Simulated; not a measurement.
# A spherical quantum dot from 31 to 37 electrons

Aim: add electrons one at a time to a parabolic well with ω = 0.412 hartree*, try the lowest free levels for each, keep the configuration of least energy, and see where shells close.

The numbers are computed with a radial solver (version 2): non-relativistic spin-polarised Kohn-Sham, r2SCAN, spherically averaged shells.

## (1) The system

| Quantity | Value |
| --- | --- |
| well | a parabolic well with ω = 0.412 hartree* |
| functional | r2SCAN |
| levels | named by radial order: 1s, 1p, 1d, 2s, 1f and so on |
| units | effective atomic units, hartree* and bohr* |
| configuration carried in | 1s2 1p6 1d10 2s2 1f(up 7, down 3) (N = 30, energy 145.975987) |

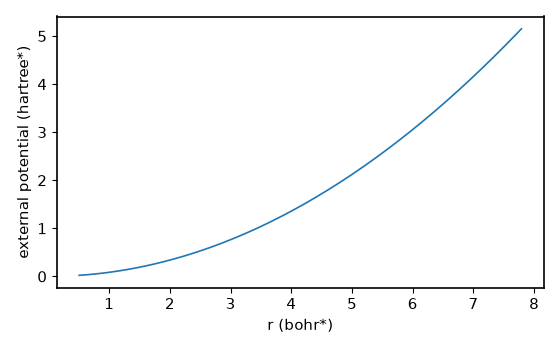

The external potential that the electrons feel.

Each count now gets its runs.

## (2) 31 electrons

Trying: add 1f down. The run's settings:

```ini
kind = parabolic
xc = R2SCAN
omega = 0.412  # hartree
z = 0  # e
electrons = 31
background = 0  # e
configuration = 1s2 1p6 1d10 2s2 1f(up 7, down 4)
```

The run is started by

```
$ python run_model.py task.json out
```

task.json names the series; the program runs every candidate in turn, and a move starts from the lowest state found so far. In the records, mag is the spin moment and err the last SCF error; their hartree and bohr are effective units.

From the run's result record (rounded, not every field):

```text
{
  "status": "converged",
  "energy_total [hartree]": 154.108256,
  "energy_kinetic [hartree]": 9.636611,
  "energy_external [hartree]": 54.80325,
  "energy_hartree [hartree]": 98.26451,
  "energy_xc [hartree]": -8.596113,
  "energy_background [hartree]": 0.0,
  "orbitals [level, occupation, hartree, mean radius in bohr]": [
    ["1s up", 1, 7.74445, 3.2854],
    ["1p up", 3, 7.87149, 4.03874],
    ["1d up", 5, 8.02052, 4.50969],
    ["2s up", 1, 8.06431, 3.68848],
    ["1f up", 7, 8.19247, 4.85268],
    ["1s down", 1, 7.74788, 3.19986],
    ["1p down", 3, 7.88293, 3.97595],
    ["1d down", 5, 8.0381, 4.47737],
    ["2s down", 1, 8.07656, 3.74448],
    ["1f down", 4, 8.21405, 4.84017]
  ],
  "r2_mean [bohr^2]": 20.82956,
  "mag [bohr magneton]": 3,
  "err": 2.9e-07
}
```

Trying: add 2p up. Changed: configuration = 1s2 1p6 1d10 2s2 1f(up 7, down 3) 2p(up 1, down 0).

Result:

```text
{
  "status": "converged",
  "energy_total [hartree]": 154.165364,
  "energy_kinetic [hartree]": 9.662191,
  "energy_external [hartree]": 54.8306,
  "energy_hartree [hartree]": 98.25995,
  "energy_xc [hartree]": -8.587372,
  "energy_background [hartree]": 0.0,
  "orbitals [level, occupation, hartree, mean radius in bohr]": [
    ["1s up", 1, 7.7442, 3.34588],
    ["1p up", 3, 7.86706, 4.06154],
    ["1d up", 5, 8.01448, 4.52907],
    ["2s up", 1, 8.06669, 3.72325],
    ["1f up", 7, 8.18494, 4.86721],
    ["2p up", 1, 8.27018, 4.05663],
    ["1s down", 1, 7.76621, 3.33124],
    ["1p down", 3, 7.89097, 4.03368],
    ["1d down", 5, 8.04202, 4.49091],
    ["2s down", 1, 8.09636, 3.65056],
    ["1f down", 3, 8.21738, 4.83853]
  ],
  "r2_mean [bohr^2]": 20.83996,
  "mag [bohr magneton]": 5,
  "err": 9.7e-07
}
```

Trying: add 2p down (1s2 1p6 1d10 2s2 1f(up 7, down 3) 2p(up 0, down 1)): the run did not converge.

Trying: move 1f up to 1f down. Changed: configuration = 1s2 1p6 1d10 2s2 1f(up 6, down 5).

Result:

```text
{
  "status": "converged",
  "energy_total [hartree]": 154.122594,
  "energy_kinetic [hartree]": 9.634404,
  "energy_external [hartree]": 54.80846,
  "energy_hartree [hartree]": 98.26014,
  "energy_xc [hartree]": -8.580406,
  "energy_background [hartree]": 0.0,
  "orbitals [level, occupation, hartree, mean radius in bohr]": [
    ["1s up", 1, 7.74547, 3.25607],
    ["1p up", 3, 7.87512, 4.01858],
    ["1d up", 5, 8.02602, 4.4998],
    ["2s up", 1, 8.06781, 3.70854],
    ["1f up", 6, 8.19911, 4.84917],
    ["1s down", 1, 7.74661, 3.22772],
    ["1p down", 3, 7.87891, 3.99781],
    ["1d down", 5, 8.03184, 4.48913],
    ["2s down", 1, 8.07187, 3.7271],
    ["1f down", 5, 8.20625, 4.84506]
  ],
  "r2_mean [bohr^2]": 20.83154,
  "mag [bohr magneton]": 1,
  "err": 3.4e-07
}
```

| candidate | configuration | above the lowest (hartree*) |
| --- | --- | --- |
| add 1f down | 1s2 1p6 1d10 2s2 1f(up 7, down 4) | lowest |
| add 2p up | 1s2 1p6 1d10 2s2 1f(up 7, down 3) 2p(up 1, down 0) | 0.0571 |
| add 2p down | 1s2 1p6 1d10 2s2 1f(up 7, down 3) 2p(up 0, down 1) | not converged |
| move 1f up to 1f down | 1s2 1p6 1d10 2s2 1f(up 6, down 5) | 0.0143 |

Lowest: 1s2 1p6 1d10 2s2 1f(up 7, down 4).

## (3) Electron number 32

Trying: add 1f down. The run's settings:

```ini
kind = parabolic
xc = R2SCAN
omega = 0.412  # hartree
z = 0  # e
electrons = 32
background = 0  # e
configuration = 1s2 1p6 1d10 2s2 1f(up 7, down 5)
```

From the run's result record (rounded, not every field):

```text
{
  "status": "converged",
  "energy_total [hartree]": 162.403854,
  "energy_kinetic [hartree]": 9.922902,
  "energy_external [hartree]": 57.67191,
  "energy_hartree [hartree]": 103.6897,
  "energy_xc [hartree]": -8.880622,
  "energy_background [hartree]": 0.0,
  "orbitals [level, occupation, hartree, mean radius in bohr]": [
    ["1s up", 1, 7.91703, 3.27526],
    ["1p up", 3, 8.04494, 4.05197],
    ["1d up", 5, 8.19316, 4.5364],
    ["2s up", 1, 8.23264, 3.73196],
    ["1f up", 7, 8.36324, 4.88616],
    ["1s down", 1, 7.91921, 3.21932],
    ["1p down", 3, 8.05229, 4.01105],
    ["1d down", 5, 8.20441, 4.51557],
    ["2s down", 1, 8.24046, 3.76851],
    ["1f down", 5, 8.37701, 4.87819]
  ],
  "r2_mean [bohr^2]": 21.23489,
  "mag [bohr magneton]": 2,
  "err": 7.3e-07
}
```

Trying: add 2p up (1s2 1p6 1d10 2s2 1f(up 7, down 4) 2p(up 1, down 0)): the run did not converge.

Trying: add 2p down (1s2 1p6 1d10 2s2 1f(up 7, down 4) 2p(up 0, down 1)): the run did not converge.

Trying: move 1f up to 1f down. Changed: configuration = 1s2 1p6 1d10 2s2 1f(up 6, down 6).

Result:

```text
{
  "status": "converged",
  "energy_total [hartree]": 162.410728,
  "energy_kinetic [hartree]": 9.921859,
  "energy_external [hartree]": 57.67442,
  "energy_hartree [hartree]": 103.6875,
  "energy_xc [hartree]": -8.873103,
  "energy_background [hartree]": 0.0,
  "orbitals [level, occupation, hartree, mean radius in bohr]": [
    ["1s up", 1, 7.91807, 3.24693],
    ["1p up", 3, 8.04853, 4.03191],
    ["1d up", 5, 8.19861, 4.52642],
    ["2s up", 1, 8.23628, 3.75087],
    ["1f up", 6, 8.36986, 4.88249],
    ["1s down", 1, 7.91807, 3.24693],
    ["1p down", 3, 8.04853, 4.03191],
    ["1d down", 5, 8.19861, 4.52642],
    ["2s down", 1, 8.23628, 3.75087],
    ["1f down", 6, 8.36986, 4.88249]
  ],
  "r2_mean [bohr^2]": 21.23581,
  "mag [bohr magneton]": 0,
  "err": 5.2e-07
}
```

| candidate | configuration | above the lowest (hartree*) |
| --- | --- | --- |
| add 1f down | 1s2 1p6 1d10 2s2 1f(up 7, down 5) | lowest |
| add 2p up | 1s2 1p6 1d10 2s2 1f(up 7, down 4) 2p(up 1, down 0) | not converged |
| add 2p down | 1s2 1p6 1d10 2s2 1f(up 7, down 4) 2p(up 0, down 1) | not converged |
| move 1f up to 1f down | 1s2 1p6 1d10 2s2 1f(up 6, down 6) | 0.00687 |

Kept: 1s2 1p6 1d10 2s2 1f(up 7, down 5).

## (4) 33 electrons

Trying: add 1f down. The run's settings:

```ini
kind = parabolic
xc = R2SCAN
omega = 0.412  # hartree
z = 0  # e
electrons = 33
background = 0  # e
configuration = 1s2 1p6 1d10 2s2 1f(up 7, down 6)
```

From the run's result record (rounded, not every field):

```text
{
  "status": "converged",
  "energy_total [hartree]": 170.862,
  "energy_kinetic [hartree]": 10.20303,
  "energy_external [hartree]": 60.59233,
  "energy_hartree [hartree]": 109.2372,
  "energy_xc [hartree]": -9.170605,
  "energy_background [hartree]": 0.0,
  "orbitals [level, occupation, hartree, mean radius in bohr]": [
    ["1s up", 1, 8.08802, 3.26487],
    ["1p up", 3, 8.2168, 4.06478],
    ["1d up", 5, 8.36423, 4.56271],
    ["2s up", 1, 8.39962, 3.77485],
    ["1f up", 7, 8.53252, 4.91918],
    ["1s down", 1, 8.08906, 3.23737],
    ["1p down", 3, 8.22035, 4.0447],
    ["1d down", 5, 8.36966, 4.55259],
    ["2s down", 1, 8.40338, 3.7928],
    ["1f down", 6, 8.53914, 4.91535]
  ],
  "r2_mean [bohr^2]": 21.63412,
  "mag [bohr magneton]": 1,
  "err": 6.4e-07
}
```

Trying: add 2p up. Changed: configuration = 1s2 1p6 1d10 2s2 1f(up 7, down 5) 2p(up 1, down 0).

Result:

```text
{
  "status": "converged",
  "energy_total [hartree]": 170.924699,
  "energy_kinetic [hartree]": 10.22923,
  "energy_external [hartree]": 60.62257,
  "energy_hartree [hartree]": 109.2236,
  "energy_xc [hartree]": -9.150738,
  "energy_background [hartree]": 0.0,
  "orbitals [level, occupation, hartree, mean radius in bohr]": [
    ["1s up", 1, 8.08802, 3.32712],
    ["1p up", 3, 8.21248, 4.08777],
    ["1d up", 5, 8.35831, 4.58268],
    ["2s up", 1, 8.40181, 3.81009],
    ["1f up", 7, 8.52508, 4.93423],
    ["2p up", 1, 8.60034, 4.11366],
    ["1s down", 1, 8.10678, 3.37663],
    ["1p down", 3, 8.22761, 4.10485],
    ["1d down", 5, 8.37275, 4.56687],
    ["2s down", 1, 8.42226, 3.69319],
    ["1f down", 5, 8.54148, 4.91424]
  ],
  "r2_mean [bohr^2]": 21.64492,
  "mag [bohr magneton]": 3,
  "err": 7.6e-07
}
```

Trying: add 2p down. Changed: configuration = 1s2 1p6 1d10 2s2 1f(up 7, down 5) 2p(up 0, down 1).

Result:

```text
{
  "status": "converged",
  "energy_total [hartree]": 170.931011,
  "energy_kinetic [hartree]": 10.23097,
  "energy_external [hartree]": 60.62566,
  "energy_hartree [hartree]": 109.2204,
  "energy_xc [hartree]": -9.145995,
  "energy_background [hartree]": 0.0,
  "orbitals [level, occupation, hartree, mean radius in bohr]": [
    ["1s up", 1, 8.10333, 3.43242],
    ["1p up", 3, 8.21966, 4.14038],
    ["1d up", 5, 8.36151, 4.58491],
    ["2s up", 1, 8.41527, 3.65837],
    ["1f up", 7, 8.52799, 4.92136],
    ["1s down", 1, 8.09084, 3.27506],
    ["1p down", 3, 8.21986, 4.0509],
    ["1d down", 5, 8.36912, 4.56545],
    ["2s down", 1, 8.40902, 3.84589],
    ["1f down", 5, 8.53804, 4.92888],
    ["2p down", 1, 8.60634, 4.13074]
  ],
  "r2_mean [bohr^2]": 21.64602,
  "mag [bohr magneton]": 1,
  "err": 2.4e-07
}
```

| candidate | configuration | above the lowest (hartree*) |
| --- | --- | --- |
| add 1f down | 1s2 1p6 1d10 2s2 1f(up 7, down 6) | lowest |
| add 2p up | 1s2 1p6 1d10 2s2 1f(up 7, down 5) 2p(up 1, down 0) | 0.0627 |
| add 2p down | 1s2 1p6 1d10 2s2 1f(up 7, down 5) 2p(up 0, down 1) | 0.0690 |

Lowest: 1s2 1p6 1d10 2s2 1f(up 7, down 6).

From the same record, its empty bound levels (hartree) and its density (bohr, e/bohr³):

```text
empty: [["2p up", 8.6062], ["1g up", 8.7217], ["2d up", 8.8309], ["2p down", 8.6094], ["1g down", 8.7291], ["2d down", 8.8349]]
r: [0.186, 0.6536, 1.121, 1.589, 2.056, 2.524, 2.991, 3.459, 3.926, 4.394, 4.861, 5.329, 5.796, 6.264, 6.731, 7.199, 7.666, 8.134, 8.601, 9.069]
n: [0.05054, 0.04715, 0.04148, 0.03603, 0.03308, 0.03372, 0.03746, 0.04222, 0.04519, 0.0439, 0.0374, 0.02701, 0.01622, 0.007908, 0.003087, 0.0009558, 0.0002366, 4.664e-05, 7.382e-06, 9.376e-07]
```

## (5) N = 34

Trying: add 1f down. The run's settings:

```ini
kind = parabolic
xc = R2SCAN
omega = 0.412  # hartree
z = 0  # e
electrons = 34
background = 0  # e
configuration = 1s2 1p6 1d10 2s2 1f14
```

From the run's result record (rounded, not every field):

```text
{
  "status": "converged",
  "energy_total [hartree]": 179.481829,
  "energy_kinetic [hartree]": 10.47721,
  "energy_external [hartree]": 63.56432,
  "energy_hartree [hartree]": 114.9057,
  "energy_xc [hartree]": -9.465447,
  "energy_background [hartree]": 0.0,
  "orbitals [level, occupation, hartree, mean radius in bohr]": [
    ["1s up", 1, 8.25744, 3.25413],
    ["1p up", 3, 8.38711, 4.07708],
    ["1d up", 5, 8.5338, 4.5886],
    ["2s up", 1, 8.56529, 3.81732],
    ["1f up", 7, 8.70037, 4.95175],
    ["1s down", 1, 8.25744, 3.25413],
    ["1p down", 3, 8.38711, 4.07708],
    ["1d down", 5, 8.5338, 4.5886],
    ["2s down", 1, 8.56529, 3.81732],
    ["1f down", 7, 8.70037, 4.95175]
  ],
  "r2_mean [bohr^2]": 22.02775,
  "mag [bohr magneton]": 0,
  "err": 2.7e-07
}
```

Trying: add 2p up. Changed: configuration = 1s2 1p6 1d10 2s2 1f(up 7, down 6) 2p(up 1, down 0).

Result:

```text
{
  "status": "converged",
  "energy_total [hartree]": 179.546689,
  "energy_kinetic [hartree]": 10.50367,
  "energy_external [hartree]": 63.59572,
  "energy_hartree [hartree]": 114.8881,
  "energy_xc [hartree]": -9.440752,
  "energy_background [hartree]": 0.0,
  "orbitals [level, occupation, hartree, mean radius in bohr]": [
    ["1s up", 1, 8.25758, 3.31732],
    ["1p up", 3, 8.38286, 4.10029],
    ["1d up", 5, 8.52794, 4.60894],
    ["2s up", 1, 8.56738, 3.8527],
    ["1f up", 7, 8.69296, 4.96708],
    ["2p up", 1, 8.76354, 4.14128],
    ["1s down", 1, 8.27489, 3.39692],
    ["1p down", 3, 8.39405, 4.13819],
    ["1d down", 5, 8.53659, 4.6031],
    ["2s down", 1, 8.58379, 3.71533],
    ["1f down", 6, 8.70236, 4.95078]
  ],
  "r2_mean [bohr^2]": 22.03863,
  "mag [bohr magneton]": 2,
  "err": 4.5e-07
}
```

Trying: add 2p down. Changed: configuration = 1s2 1p6 1d10 2s2 1f(up 7, down 6) 2p(up 0, down 1).

Result:

```text
{
  "status": "converged",
  "energy_total [hartree]": 179.549713,
  "energy_kinetic [hartree]": 10.50453,
  "energy_external [hartree]": 63.59722,
  "energy_hartree [hartree]": 114.8865,
  "energy_xc [hartree]": -9.438512,
  "energy_background [hartree]": 0.0,
  "orbitals [level, occupation, hartree, mean radius in bohr]": [
    ["1s up", 1, 8.27323, 3.42448],
    ["1p up", 3, 8.39019, 4.15561],
    ["1d up", 5, 8.53117, 4.61184],
    ["2s up", 1, 8.58044, 3.69812],
    ["1f up", 7, 8.69587, 4.95419],
    ["1s down", 1, 8.25893, 3.29165],
    ["1p down", 3, 8.38643, 4.08213],
    ["1d down", 5, 8.53316, 4.60056],
    ["2s down", 1, 8.57086, 3.87039],
    ["1f down", 6, 8.69921, 4.96451],
    ["2p down", 1, 8.76642, 4.14953]
  ],
  "r2_mean [bohr^2]": 22.03915,
  "mag [bohr magneton]": 0,
  "err": 4.7e-07
}
```

| candidate | configuration | above the lowest (hartree*) |
| --- | --- | --- |
| add 1f down | 1s2 1p6 1d10 2s2 1f14 | lowest |
| add 2p up | 1s2 1p6 1d10 2s2 1f(up 7, down 6) 2p(up 1, down 0) | 0.0649 |
| add 2p down | 1s2 1p6 1d10 2s2 1f(up 7, down 6) 2p(up 0, down 1) | 0.0679 |

Kept: 1s2 1p6 1d10 2s2 1f14.

## (6) 35 electrons

Trying: add 2p up (1s2 1p6 1d10 2s2 1f14 2p(up 1, down 0)): the run did not converge.

Trying: add 1g up. The run's settings:

```ini
kind = parabolic
xc = R2SCAN
omega = 0.412  # hartree
z = 0  # e
electrons = 35
background = 0  # e
configuration = 1s2 1p6 1d10 2s2 1f14 1g(up 1, down 0)
```

From the run's result record (rounded, not every field):

```text
{
  "status": "converged",
  "energy_total [hartree]": 188.446296,
  "energy_kinetic [hartree]": 10.89742,
  "energy_external [hartree]": 66.7013,
  "energy_hartree [hartree]": 120.5912,
  "energy_xc [hartree]": -9.743631,
  "energy_background [hartree]": 0.0,
  "orbitals [level, occupation, hartree, mean radius in bohr]": [
    ["1s up", 1, 8.42119, 3.26381],
    ["1p up", 3, 8.54981, 4.10744],
    ["1d up", 5, 8.69411, 4.62433],
    ["2s up", 1, 8.7226, 3.84484],
    ["1f up", 7, 8.85784, 4.98831],
    ["1g up", 1, 9.04164, 5.27369],
    ["1s down", 1, 8.42064, 3.23664],
    ["1p down", 3, 8.5518, 4.07621],
    ["1d down", 5, 8.69877, 4.60248],
    ["2s down", 1, 8.72731, 3.85688],
    ["1f down", 7, 8.86459, 4.97502]
  ],
  "r2_mean [bohr^2]": 22.45442,
  "mag [bohr magneton]": 1,
  "err": 4.4e-07
}
```

Trying: move 1g up to 2p up (1s2 1p6 1d10 2s2 1f14 2p(up 1, down 0)): the run did not converge.

| candidate | configuration | above the lowest (hartree*) |
| --- | --- | --- |
| add 2p up | 1s2 1p6 1d10 2s2 1f14 2p(up 1, down 0) | not converged |
| add 1g up | 1s2 1p6 1d10 2s2 1f14 1g(up 1, down 0) | lowest |
| move 1g up to 2p up | 1s2 1p6 1d10 2s2 1f14 2p(up 1, down 0) | not converged |

The series goes on from 1s2 1p6 1d10 2s2 1f14 1g(up 1, down 0). A lower level of this configuration still has room, so it may not be the ground state.

## (7) N = 36

Trying: add 2p up (1s2 1p6 1d10 2s2 1f14 2p(up 1, down 0) 1g(up 1, down 0)): the run did not converge.

Trying: add 2p down (1s2 1p6 1d10 2s2 1f14 2p(up 0, down 1) 1g(up 1, down 0)): the run did not converge.

Trying: add 1g up. The run's settings:

```ini
kind = parabolic
xc = R2SCAN
omega = 0.412  # hartree
z = 0  # e
electrons = 36
background = 0  # e
configuration = 1s2 1p6 1d10 2s2 1f14 1g(up 2, down 0)
```

From the run's result record (rounded, not every field):

```text
{
  "status": "converged",
  "energy_total [hartree]": 197.564967,
  "energy_kinetic [hartree]": 11.30995,
  "energy_external [hartree]": 69.88672,
  "energy_hartree [hartree]": 126.3963,
  "energy_xc [hartree]": -10.02804,
  "energy_background [hartree]": 0.0,
  "orbitals [level, occupation, hartree, mean radius in bohr]": [
    ["1s up", 1, 8.58381, 3.27214],
    ["1p up", 3, 8.7115, 4.13656],
    ["1d up", 5, 8.85357, 4.65892],
    ["2s up", 1, 8.87917, 3.87286],
    ["1f up", 7, 9.01465, 5.02367],
    ["1g up", 2, 9.19561, 5.30883],
    ["1s down", 1, 8.5826, 3.22007],
    ["1p down", 3, 8.7152, 4.07526],
    ["1d down", 5, 8.86245, 4.61599],
    ["2s down", 1, 8.88824, 3.89479],
    ["1f down", 7, 9.02755, 4.99784]
  ],
  "r2_mean [bohr^2]": 22.87324,
  "mag [bohr magneton]": 2,
  "err": 8.8e-07
}
```

Trying: move 1g up to 2p up (1s2 1p6 1d10 2s2 1f14 2p(up 1, down 0) 1g(up 1, down 0)): the run did not converge.

Trying: move 1g up to 2p down (1s2 1p6 1d10 2s2 1f14 2p(up 0, down 1) 1g(up 1, down 0)): the run did not converge.

| candidate | configuration | above the lowest (hartree*) |
| --- | --- | --- |
| add 2p up | 1s2 1p6 1d10 2s2 1f14 2p(up 1, down 0) 1g(up 1, down 0) | not converged |
| add 2p down | 1s2 1p6 1d10 2s2 1f14 2p(up 0, down 1) 1g(up 1, down 0) | not converged |
| add 1g up | 1s2 1p6 1d10 2s2 1f14 1g(up 2, down 0) | lowest |
| move 1g up to 2p up | 1s2 1p6 1d10 2s2 1f14 2p(up 1, down 0) 1g(up 1, down 0) | not converged |
| move 1g up to 2p down | 1s2 1p6 1d10 2s2 1f14 2p(up 0, down 1) 1g(up 1, down 0) | not converged |

Lowest: 1s2 1p6 1d10 2s2 1f14 1g(up 2, down 0). A lower level of this configuration still has room, so it may not be the ground state.

From the same record, its empty bound levels (hartree) and its density (bohr, e/bohr³):

```text
empty: [["2p up", 9.0803], ["2d up", 9.2999], ["3s up", 9.3298], ["1h up", 9.3958], ["2p down", 9.0872], ["1g down", 9.2115], ["2d down", 9.3066], ["3s down", 9.3372], ["1h down", 9.4142]]
r: [0.1913, 0.672, 1.153, 1.633, 2.114, 2.595, 3.076, 3.556, 4.037, 4.518, 4.998, 5.479, 5.96, 6.441, 6.921, 7.402, 7.883, 8.363, 8.844, 9.325]
n: [0.04969, 0.04622, 0.04046, 0.03503, 0.03222, 0.0331, 0.03713, 0.04219, 0.04547, 0.04444, 0.03804, 0.02749, 0.01638, 0.007847, 0.002973, 0.0008829, 0.0002057, 3.803e-05, 5.526e-06, 6.362e-07]
```

(Part 1 of 2 ends here.)
